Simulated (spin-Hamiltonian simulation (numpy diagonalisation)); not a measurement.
# Two EPR spectra of Fe³⁺

Both are simulated powder spectra of Fe³⁺ at 9.5 GHz, from spin Hamiltonians that differ in one respect. Spectrum 1 has spin S = 5/2; g = 2.0138, 2.0150 and 2.0190 along x, y and z; D = −22400 MHz; A(⁵⁷Fe) = −29.1 MHz for the 2.1 % of Fe atoms that are ⁵⁷Fe.

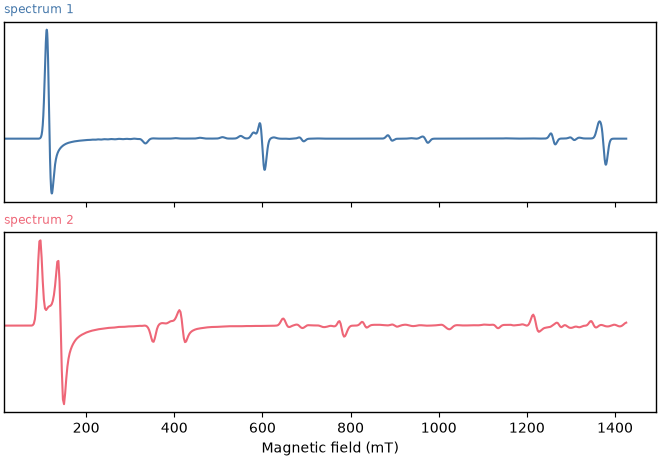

**Which parameter differs in spectrum 2?**

E went from 0 to −1120 MHz. E measures how far the centre departs from axial symmetry, so it parts the signals for fields along x and y.
